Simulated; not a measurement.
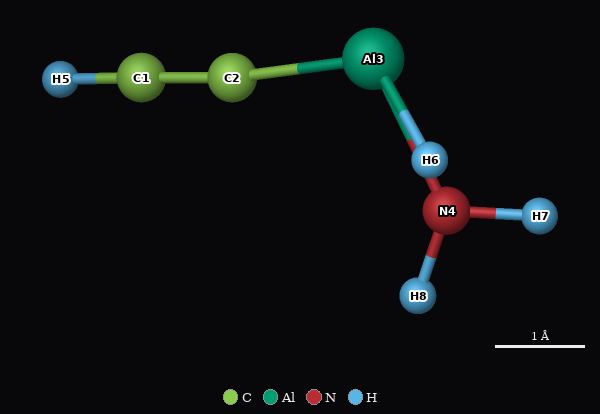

Fig. 1: The input geometry (ball-and-stick view, seen at a tilt; atoms are numbered from 1 in the order of the input). Sticks mark near contacts.

## Molecular dynamics of C2H4AlN (part 1 of 5)

C2H4AlN, computed with RKS B3LYP/STO-3G.

It belongs to a series of runs on one base structure; here: dynamics from the highest image of the converged band. Figures and captions count atoms from 1; the log counts them from 0 in places.

Input:
```yaml
crystal:
  periodic: [false, false, false]
  atoms:
    - { symbol: C, position_ang: [0.919705, 2.005622, -1.217509] }
    - { symbol: C, position_ang: [0.725316, 1.179137, -0.350617] }
    - { symbol: Al, position_ang: [0.564184, -0.02521, 1.14928] }
    - { symbol: "N", position_ang: [-0.595689, -1.378269, 0.405624] }
    - { symbol: H, position_ang: [1.074295, 2.736411, -1.997579] }
    - { symbol: H, position_ang: [-0.83444, -0.765017, 1.632906] }
    - { symbol: H, position_ang: [-0.496761, -2.373121, 0.747347] }
    - { symbol: H, position_ang: [-1.264508, -1.436651, -0.425253] }
basis:
  gaussian: { orbitals: STO-3G }
hamiltonian:
  xc: b3lyp
md:
  timestep: 0.5
  n_steps: 200
  ensemble: nve
  temperature: 300.0
  initial_velocities: maxwell_boltzmann
  seed: 8944
```

Command:
```bash
dft run input.yaml --threads 1 --pin off --max-ram 2048MiB --backend cpu --events-out ev --progress --plain --runs-dir out
```

Log:
```
Engine: dft, aarch64-unknown-linux-gnu
Functional definition: B3LYP
  parameter a0 = 0.2
  parameter ax = 0.72
  parameter ac = 0.81
  exchange = (1 - a0 - ax)*slater_x + ax*b88_x + a0*exact_x
  correlation = (1 - ac)*vwn_rpa_c + ac*lyp_c
387 factors; integrals over basis functions are off by at most 8.1e-6 eV
mean field evaluation 1: about -10094.0908 eV, gradient 2.3e1 eV
mean field evaluation 2: about -10090.3023 eV, gradient 4.2e1 eV
mean field evaluation 4: about -10095.8836 eV, gradient 1.4e0 eV
mean field evaluation 8: about -10095.8139 eV, gradient 3.4e-2 eV
mean field -10095.81385393 eV, -371.0143159434 hartree, gradient 2.2e-5 eV, S^2 0.000000; 0 other end points of the search recorded, 0 dependent functions left out
the calculation of the forces begins
reference -10095.81404999 eV, -371.0143231485 hartree; 18, 18 occupied and 10, 10 virtual orbitals, 387 factors
md step     0: t =     0.00 fs  T =   300.0 K  F+E_penalty+E_count = -10095.81385393 eV  E_kin = 0.232668 eV  conserved = -10095.58118593 eV  (22 SCF iters)
these checks for a lower state are left out or cut short: starts, cluster_reference, orbital_swaps, neighbouring_geometries, increment
387 factors; integrals over basis functions are off by at most 8.0e-6 eV
mean field evaluation 16: about -10095.8844 eV, gradient 1.3e-3 eV
mean field -10095.80525750 eV, -371.0140000304 hartree, gradient 7.5e-6 eV, S^2 0.000000; 0 other end points of the search recorded, 0 dependent functions left out
the calculation of the forces begins
reference -10095.80545366 eV, -371.0140072393 hartree; 18, 18 occupied and 10, 10 virtual orbitals, 387 factors
md step     1: t =     0.50 fs  T =   289.2 K  F+E_penalty+E_count = -10095.80525750 eV  E_kin = 0.224286 eV  conserved = -10095.58097143 eV  (31 SCF iters)
[... from here on the SCF iterations and repeated set-up lines of each step are left out, up to the last step ...]
md step     2: t =     1.00 fs  T =   258.7 K  F+E_penalty+E_count = -10095.78118807 eV  E_kin = 0.200667 eV  conserved = -10095.58052107 eV  (31 SCF iters)
md step     3: t =     1.50 fs  T =   217.3 K  F+E_penalty+E_count = -10095.74854518 eV  E_kin = 0.168549 eV  conserved = -10095.57999604 eV  (31 SCF iters)
md step     4: t =     2.00 fs  T =   175.3 K  F+E_penalty+E_count = -10095.71551628 eV  E_kin = 0.135975 eV  conserved = -10095.57954155 eV  (31 SCF iters)
md step     5: t =     2.50 fs  T =   141.8 K  F+E_penalty+E_count = -10095.68925541 eV  E_kin = 0.109997 eV  conserved = -10095.57925865 eV  (22 SCF iters)
md step     6: t =     3.00 fs  T =   122.5 K  F+E_penalty+E_count = -10095.67423468 eV  E_kin = 0.095038 eV  conserved = -10095.57919683 eV  (23 SCF iters)
md step     7: t =     3.50 fs  T =   118.7 K  F+E_penalty+E_count = -10095.67143231 eV  E_kin = 0.092079 eV  conserved = -10095.57935332 eV  (31 SCF iters)
md step     8: t =     4.00 fs  T =   127.3 K  F+E_penalty+E_count = -10095.67839055 eV  E_kin = 0.098719 eV  conserved = -10095.57967175 eV  (31 SCF iters)
md step     9: t =     4.50 fs  T =   142.0 K  F+E_penalty+E_count = -10095.69015454 eV  E_kin = 0.110110 eV  conserved = -10095.58004416 eV  (31 SCF iters)
md step    10: t =     5.00 fs  T =   155.6 K  F+E_penalty+E_count = -10095.70102748 eV  E_kin = 0.120701 eV  conserved = -10095.58032672 eV  (31 SCF iters)
md step    11: t =     5.50 fs  T =   163.0 K  F+E_penalty+E_count = -10095.70682764 eV  E_kin = 0.126440 eV  conserved = -10095.58038715 eV  (30 SCF iters)
md step    12: t =     6.00 fs  T =   163.4 K  F+E_penalty+E_count = -10095.70687560 eV  E_kin = 0.126695 eV  conserved = -10095.58018068 eV  (30 SCF iters)
md step    13: t =     6.50 fs  T =   160.9 K  F+E_penalty+E_count = -10095.70456749 eV  E_kin = 0.124756 eV  conserved = -10095.57981152 eV  (30 SCF iters)
md step    14: t =     7.00 fs  T =   162.7 K  F+E_penalty+E_count = -10095.70567902 eV  E_kin = 0.126169 eV  conserved = -10095.57950991 eV  (30 SCF iters)
md step    15: t =     7.50 fs  T =   174.5 K  F+E_penalty+E_count = -10095.71484986 eV  E_kin = 0.135355 eV  conserved = -10095.57949510 eV  (26 SCF iters)
md step    16: t =     8.00 fs  T =   196.6 K  F+E_penalty+E_count = -10095.73231435 eV  E_kin = 0.152501 eV  conserved = -10095.57981306 eV  (30 SCF iters)
md step    17: t =     8.50 fs  T =   223.0 K  F+E_penalty+E_count = -10095.75322595 eV  E_kin = 0.172929 eV  conserved = -10095.58029695 eV  (30 SCF iters)
md step    18: t =     9.00 fs  T =   244.3 K  F+E_penalty+E_count = -10095.77015997 eV  E_kin = 0.189477 eV  conserved = -10095.58068336 eV  (30 SCF iters)
md step    19: t =     9.50 fs  T =   253.2 K  F+E_penalty+E_count = -10095.77711382 eV  E_kin = 0.196341 eV  conserved = -10095.58077276 eV  (30 SCF iters)
md step    20: t =    10.00 fs  T =   247.7 K  F+E_penalty+E_count = -10095.77260223 eV  E_kin = 0.192084 eV  conserved = -10095.58051870 eV  (30 SCF iters)
md step    21: t =    10.50 fs  T =   232.7 K  F+E_penalty+E_count = -10095.76047366 eV  E_kin = 0.180462 eV  conserved = -10095.58001185 eV  (30 SCF iters)
md step    22: t =    11.00 fs  T =   218.1 K  F+E_penalty+E_count = -10095.74859060 eV  E_kin = 0.169180 eV  conserved = -10095.57941093 eV  (30 SCF iters)
md step    23: t =    11.50 fs  T =   216.0 K  F+E_penalty+E_count = -10095.74637177 eV  E_kin = 0.167494 eV  conserved = -10095.57887778 eV  (29 SCF iters)
md step    24: t =    12.00 fs  T =   236.9 K  F+E_penalty+E_count = -10095.76224193 eV  E_kin = 0.183709 eV  conserved = -10095.57853267 eV  (29 SCF iters)
md step    25: t =    12.50 fs  T =   287.9 K  F+E_penalty+E_count = -10095.80170385 eV  E_kin = 0.223267 eV  conserved = -10095.57843656 eV  (29 SCF iters)
md step    26: t =    13.00 fs  T =   371.1 K  F+E_penalty+E_count = -10095.86636277 eV  E_kin = 0.287775 eV  conserved = -10095.57858757 eV  (29 SCF iters)
md step    27: t =    13.50 fs  T =   483.6 K  F+E_penalty+E_count = -10095.95398888 eV  E_kin = 0.375066 eV  conserved = -10095.57892258 eV  (29 SCF iters)
md step    28: t =    14.00 fs  T =   619.2 K  F+E_penalty+E_count = -10096.05957514 eV  E_kin = 0.480247 eV  conserved = -10095.57932840 eV  (29 SCF iters)
md step    29: t =    14.50 fs  T =   770.5 K  F+E_penalty+E_count = -10096.17720873 eV  E_kin = 0.597546 eV  conserved = -10095.57966243 eV  (29 SCF iters)
md step    30: t =    15.00 fs  T =   931.7 K  F+E_penalty+E_count = -10096.30235421 eV  E_kin = 0.722554 eV  conserved = -10095.57980061 eV  (29 SCF iters)
md step    31: t =    15.50 fs  T =  1101.2 K  F+E_penalty+E_count = -10096.43378124 eV  E_kin = 0.854080 eV  conserved = -10095.57970089 eV  (29 SCF iters)
md step    32: t =    16.00 fs  T =  1282.6 K  F+E_penalty+E_count = -10096.57415655 eV  E_kin = 0.994704 eV  conserved = -10095.57945297 eV  (28 SCF iters)
md step    33: t =    16.50 fs  T =  1481.9 K  F+E_penalty+E_count = -10096.72858686 eV  E_kin = 1.149320 eV  conserved = -10095.57926669 eV  (26 SCF iters)
md step    34: t =    17.00 fs  T =  1704.7 K  F+E_penalty+E_count = -10096.90142206 eV  E_kin = 1.322067 eV  conserved = -10095.57935479 eV  (28 SCF iters)
md step    35: t =    17.50 fs  T =  1951.1 K  F+E_penalty+E_count = -10097.09298599 eV  E_kin = 1.513169 eV  conserved = -10095.57981743 eV  (28 SCF iters)
md step    36: t =    18.00 fs  T =  2214.6 K  F+E_penalty+E_count = -10097.29808987 eV  E_kin = 1.717523 eV  conserved = -10095.58056714 eV  (28 SCF iters)
md step    37: t =    18.50 fs  T =  2483.3 K  F+E_penalty+E_count = -10097.50731550 eV  E_kin = 1.925936 eV  conserved = -10095.58137985 eV  (27 SCF iters)
md step    38: t =    19.00 fs  T =  2744.2 K  F+E_penalty+E_count = -10097.71031859 eV  E_kin = 2.128290 eV  conserved = -10095.58202886 eV  (28 SCF iters)
md step    39: t =    19.50 fs  T =  2987.3 K  F+E_penalty+E_count = -10097.89924755 eV  E_kin = 2.316866 eV  conserved = -10095.58238174 eV  (28 SCF iters)
md step    40: t =    20.00 fs  T =  3208.4 K  F+E_penalty+E_count = -10098.07071388 eV  E_kin = 2.488269 eV  conserved = -10095.58244481 eV  (28 SCF iters)
md step    41: t =    20.50 fs  T =  3408.3 K  F+E_penalty+E_count = -10098.22569267 eV  E_kin = 2.643369 eV  conserved = -10095.58232353 eV  (28 SCF iters)
md step    42: t =    21.00 fs  T =  3591.9 K  F+E_penalty+E_count = -10098.36787141 eV  E_kin = 2.785713 eV  conserved = -10095.58215813 eV  (27 SCF iters)
md step    43: t =    21.50 fs  T =  3764.2 K  F+E_penalty+E_count = -10098.50143018 eV  E_kin = 2.919359 eV  conserved = -10095.58207091 eV  (27 SCF iters)
md step    44: t =    22.00 fs  T =  3928.7 K  F+E_penalty+E_count = -10098.62910405 eV  E_kin = 3.046974 eV  conserved = -10095.58212995 eV  (27 SCF iters)
md step    45: t =    22.50 fs  T =  4085.7 K  F+E_penalty+E_count = -10098.75106282 eV  E_kin = 3.168719 eV  conserved = -10095.58234423 eV  (26 SCF iters)
md step    46: t =    23.00 fs  T =  4231.9 K  F+E_penalty+E_count = -10098.86476215 eV  E_kin = 3.282099 eV  conserved = -10095.58266299 eV  (27 SCF iters)
md step    47: t =    23.50 fs  T =  4361.7 K  F+E_penalty+E_count = -10098.96574624 eV  E_kin = 3.382757 eV  conserved = -10095.58298939 eV  (27 SCF iters)
md step    48: t =    24.00 fs  T =  4469.0 K  F+E_penalty+E_count = -10099.04918712 eV  E_kin = 3.465983 eV  conserved = -10095.58320409 eV  (26 SCF iters)
md step    49: t =    24.50 fs  T =  4549.7 K  F+E_penalty+E_count = -10099.11173985 eV  E_kin = 3.528528 eV  conserved = -10095.58321219 eV  (25 SCF iters)
md step    50: t =    25.00 fs  T =  4603.1 K  F+E_penalty+E_count = -10099.15300292 eV  E_kin = 3.570006 eV  conserved = -10095.58299700 eV  (25 SCF iters)
md step    51: t =    25.50 fs  T =  4632.9 K  F+E_penalty+E_count = -10099.17577878 eV  E_kin = 3.593127 eV  conserved = -10095.58265214 eV  (25 SCF iters)
md step    52: t =    26.00 fs  T =  4644.8 K  F+E_penalty+E_count = -10099.18470845 eV  E_kin = 3.602354 eV  conserved = -10095.58235493 eV  (25 SCF iters)
md step    53: t =    26.50 fs  T =  4643.6 K  F+E_penalty+E_count = -10099.18370061 eV  E_kin = 3.601418 eV  conserved = -10095.58228254 eV  (22 SCF iters)
md step    54: t =    27.00 fs  T =  4630.1 K  F+E_penalty+E_count = -10099.17340721 eV  E_kin = 3.590898 eV  conserved = -10095.58250943 eV  (25 SCF iters)
md step    55: t =    27.50 fs  T =  4599.6 K  F+E_penalty+E_count = -10099.15022602 eV  E_kin = 3.567278 eV  conserved = -10095.58294773 eV  (25 SCF iters)
md step    56: t =    28.00 fs  T =  4544.1 K  F+E_penalty+E_count = -10099.10763843 eV  E_kin = 3.524254 eV  conserved = -10095.58338413 eV  (25 SCF iters)
md step    57: t =    28.50 fs  T =  4455.8 K  F+E_penalty+E_count = -10099.03931805 eV  E_kin = 3.455715 eV  conserved = -10095.58360298 eV  (26 SCF iters)
md step    58: t =    29.00 fs  T =  4330.7 K  F+E_penalty+E_count = -10098.94226215 eV  E_kin = 3.358755 eV  conserved = -10095.58350719 eV  (25 SCF iters)
md step    59: t =    29.50 fs  T =  4171.3 K  F+E_penalty+E_count = -10098.81821726 eV  E_kin = 3.235095 eV  conserved = -10095.58312204 eV  (25 SCF iters)
md step    60: t =    30.00 fs  T =  3984.8 K  F+E_penalty+E_count = -10098.67303026 eV  E_kin = 3.090428 eV  conserved = -10095.58260272 eV  (25 SCF iters)
md step    61: t =    30.50 fs  T =  3781.0 K  F+E_penalty+E_count = -10098.51446265 eV  E_kin = 2.932371 eV  conserved = -10095.58209186 eV  (26 SCF iters)
md step    62: t =    31.00 fs  T =  3569.3 K  F+E_penalty+E_count = -10098.34987555 eV  E_kin = 2.768176 eV  conserved = -10095.58169956 eV  (26 SCF iters)
md step    63: t =    31.50 fs  T =  3356.4 K  F+E_penalty+E_count = -10098.18451128 eV  E_kin = 2.603053 eV  conserved = -10095.58145833 eV  (25 SCF iters)
md step    64: t =    32.00 fs  T =  3145.5 K  F+E_penalty+E_count = -10098.02088173 eV  E_kin = 2.439537 eV  conserved = -10095.58134427 eV  (26 SCF iters)
md step    65: t =    32.50 fs  T =  2937.2 K  F+E_penalty+E_count = -10097.85923988 eV  E_kin = 2.277970 eV  conserved = -10095.58127018 eV  (25 SCF iters)
md step    66: t =    33.00 fs  T =  2730.8 K  F+E_penalty+E_count = -10097.69902117 eV  E_kin = 2.117903 eV  conserved = -10095.58111768 eV  (26 SCF iters)
md step    67: t =    33.50 fs  T =  2527.3 K  F+E_penalty+E_count = -10097.54081624 eV  E_kin = 1.960042 eV  conserved = -10095.58077470 eV  (26 SCF iters)
md step    68: t =    34.00 fs  T =  2331.2 K  F+E_penalty+E_count = -10097.38820967 eV  E_kin = 1.808013 eV  conserved = -10095.58019654 eV  (25 SCF iters)
md step    69: t =    34.50 fs  T =  2152.2 K  F+E_penalty+E_count = -10097.24857217 eV  E_kin = 1.669124 eV  conserved = -10095.57944867 eV  (26 SCF iters)
md step    70: t =    35.00 fs  T =  2002.9 K  F+E_penalty+E_count = -10097.13209161 eV  E_kin = 1.553369 eV  conserved = -10095.57872262 eV  (26 SCF iters)
md step    71: t =    35.50 fs  T =  1896.2 K  F+E_penalty+E_count = -10097.04891683 eV  E_kin = 1.470654 eV  conserved = -10095.57826281 eV  (24 SCF iters)
md step    72: t =    36.00 fs  T =  1840.1 K  F+E_penalty+E_count = -10097.00539867 eV  E_kin = 1.427134 eV  conserved = -10095.57826432 eV  (26 SCF iters)
md step    73: t =    36.50 fs  T =  1834.1 K  F+E_penalty+E_count = -10097.00118691 eV  E_kin = 1.422442 eV  conserved = -10095.57874532 eV  (26 SCF iters)
md step    74: t =    37.00 fs  T =  1869.0 K  F+E_penalty+E_count = -10097.02902755 eV  E_kin = 1.449539 eV  conserved = -10095.57948892 eV  (25 SCF iters)
md step    75: t =    37.50 fs  T =  1931.0 K  F+E_penalty+E_count = -10097.07778684 eV  E_kin = 1.497581 eV  conserved = -10095.58020565 eV  (27 SCF iters)
md step    76: t =    38.00 fs  T =  2006.4 K  F+E_penalty+E_count = -10097.13680587 eV  E_kin = 1.556118 eV  conserved = -10095.58068752 eV  (27 SCF iters)
md step    77: t =    38.50 fs  T =  2086.4 K  F+E_penalty+E_count = -10097.19904721 eV  E_kin = 1.618145 eV  conserved = -10095.58090239 eV  (27 SCF iters)
md step    78: t =    39.00 fs  T =  2167.0 K  F+E_penalty+E_count = -10097.26161903 eV  E_kin = 1.680666 eV  conserved = -10095.58095317 eV  (26 SCF iters)
md step    79: t =    39.50 fs  T =  2247.7 K  F+E_penalty+E_count = -10097.32421903 eV  E_kin = 1.743240 eV  conserved = -10095.58097903 eV  (27 SCF iters)
md step    80: t =    40.00 fs  T =  2328.4 K  F+E_penalty+E_count = -10097.38692560 eV  E_kin = 1.805839 eV  conserved = -10095.58108617 eV  (28 SCF iters)
md step    81: t =    40.50 fs  T =  2407.5 K  F+E_penalty+E_count = -10097.44847292 eV  E_kin = 1.867158 eV  conserved = -10095.58131452 eV  (28 SCF iters)
md step    82: t =    41.00 fs  T =  2480.7 K  F+E_penalty+E_count = -10097.50556490 eV  E_kin = 1.923928 eV  conserved = -10095.58163729 eV  (28 SCF iters)
md step    83: t =    41.50 fs  T =  2541.7 K  F+E_penalty+E_count = -10097.55324345 eV  E_kin = 1.971253 eV  conserved = -10095.58199063 eV  (28 SCF iters)
md step    84: t =    42.00 fs  T =  2583.6 K  F+E_penalty+E_count = -10097.58600286 eV  E_kin = 2.003728 eV  conserved = -10095.58227525 eV  (28 SCF iters)
md step    85: t =    42.50 fs  T =  2600.7 K  F+E_penalty+E_count = -10097.59937321 eV  E_kin = 2.016978 eV  conserved = -10095.58239499 eV  (28 SCF iters)
md step    86: t =    43.00 fs  T =  2590.7 K  F+E_penalty+E_count = -10097.59149236 eV  E_kin = 2.009221 eV  conserved = -10095.58227186 eV  (28 SCF iters)
md step    87: t =    43.50 fs  T =  2556.1 K  F+E_penalty+E_count = -10097.56432492 eV  E_kin = 1.982438 eV  conserved = -10095.58188710 eV  (28 SCF iters)
md step    88: t =    44.00 fs  T =  2505.0 K  F+E_penalty+E_count = -10097.52403230 eV  E_kin = 1.942740 eV  conserved = -10095.58129279 eV  (28 SCF iters)
md step    89: t =    44.50 fs  T =  2449.0 K  F+E_penalty+E_count = -10097.47999606 eV  E_kin = 1.899334 eV  conserved = -10095.58066236 eV  (26 SCF iters)
md step    90: t =    45.00 fs  T =  2400.6 K  F+E_penalty+E_count = -10097.44206745 eV  E_kin = 1.861832 eV  conserved = -10095.58023496 eV  (28 SCF iters)
md step    91: t =    45.50 fs  T =  2368.3 K  F+E_penalty+E_count = -10097.41692269 eV  E_kin = 1.836760 eV  conserved = -10095.58016303 eV  (28 SCF iters)
md step    92: t =    46.00 fs  T =  2353.7 K  F+E_penalty+E_count = -10097.40579445 eV  E_kin = 1.825418 eV  conserved = -10095.58037611 eV  (28 SCF iters)
md step    93: t =    46.50 fs  T =  2352.9 K  F+E_penalty+E_count = -10097.40547400 eV  E_kin = 1.824840 eV  conserved = -10095.58063364 eV  (28 SCF iters)
md step    94: t =    47.00 fs  T =  2361.0 K  F+E_penalty+E_count = -10097.41183724 eV  E_kin = 1.831115 eV  conserved = -10095.58072176 eV  (29 SCF iters)
md step    95: t =    47.50 fs  T =  2375.7 K  F+E_penalty+E_count = -10097.42308901 eV  E_kin = 1.842501 eV  conserved = -10095.58058829 eV  (28 SCF iters)
md step    96: t =    48.00 fs  T =  2398.7 K  F+E_penalty+E_count = -10097.44066261 eV  E_kin = 1.860334 eV  conserved = -10095.58032813 eV  (28 SCF iters)
md step    97: t =    48.50 fs  T =  2434.1 K  F+E_penalty+E_count = -10097.46789422 eV  E_kin = 1.887814 eV  conserved = -10095.58008048 eV  (28 SCF iters)
md step    98: t =    49.00 fs  T =  2485.9 K  F+E_penalty+E_count = -10097.50791275 eV  E_kin = 1.927966 eV  conserved = -10095.57994629 eV  (28 SCF iters)
md step    99: t =    49.50 fs  T =  2555.7 K  F+E_penalty+E_count = -10097.56202886 eV  E_kin = 1.982071 eV  conserved = -10095.57995777 eV  (28 SCF iters)
md step   100: t =    50.00 fs  T =  2642.0 K  F+E_penalty+E_count = -10097.62915524 eV  E_kin = 2.049066 eV  conserved = -10095.58008884 eV  (27 SCF iters)
md step   101: t =    50.50 fs  T =  2741.1 K  F+E_penalty+E_count = -10097.70616654 eV  E_kin = 2.125886 eV  conserved = -10095.58028067 eV  (28 SCF iters)
md step   102: t =    51.00 fs  T =  2847.4 K  F+E_penalty+E_count = -10097.78881776 eV  E_kin = 2.208343 eV  conserved = -10095.58047461 eV  (27 SCF iters)
md step   103: t =    51.50 fs  T =  2955.5 K  F+E_penalty+E_count = -10097.87278236 eV  E_kin = 2.292158 eV  conserved = -10095.58062402 eV  (27 SCF iters)
md step   104: t =    52.00 fs  T =  3060.8 K  F+E_penalty+E_count = -10097.95456614 eV  E_kin = 2.373866 eV  conserved = -10095.58069977 eV  (27 SCF iters)
md step   105: t =    52.50 fs  T =  3161.0 K  F+E_penalty+E_count = -10098.03219823 eV  E_kin = 2.451512 eV  conserved = -10095.58068576 eV  (28 SCF iters)
md step   106: t =    53.00 fs  T =  3255.8 K  F+E_penalty+E_count = -10098.10566523 eV  E_kin = 2.525073 eV  conserved = -10095.58059182 eV  (27 SCF iters)
md step   107: t =    53.50 fs  T =  3347.7 K  F+E_penalty+E_count = -10098.17682313 eV  E_kin = 2.596336 eV  conserved = -10095.58048757 eV  (28 SCF iters)
md step   108: t =    54.00 fs  T =  3439.8 K  F+E_penalty+E_count = -10098.24826044 eV  E_kin = 2.667741 eV  conserved = -10095.58051929 eV  (26 SCF iters)
md step   109: t =    54.50 fs  T =  3533.1 K  F+E_penalty+E_count = -10098.32094254 eV  E_kin = 2.740098 eV  conserved = -10095.58084479 eV  (26 SCF iters)
md step   110: t =    55.00 fs  T =  3623.5 K  F+E_penalty+E_count = -10098.39172148 eV  E_kin = 2.810230 eV  conserved = -10095.58149137 eV  (28 SCF iters)
md step   111: t =    55.50 fs  T =  3701.2 K  F+E_penalty+E_count = -10098.45277079 eV  E_kin = 2.870489 eV  conserved = -10095.58228216 eV  (28 SCF iters)
```

Run time: the B3LYP/STO-3G dynamics run behind this (8 atoms in its input) took 3.3 min (wall time) on one thread of Arm Neoverse V2, with a peak memory of 0.082 GiB. The host was shared with other jobs. The program was a development build.
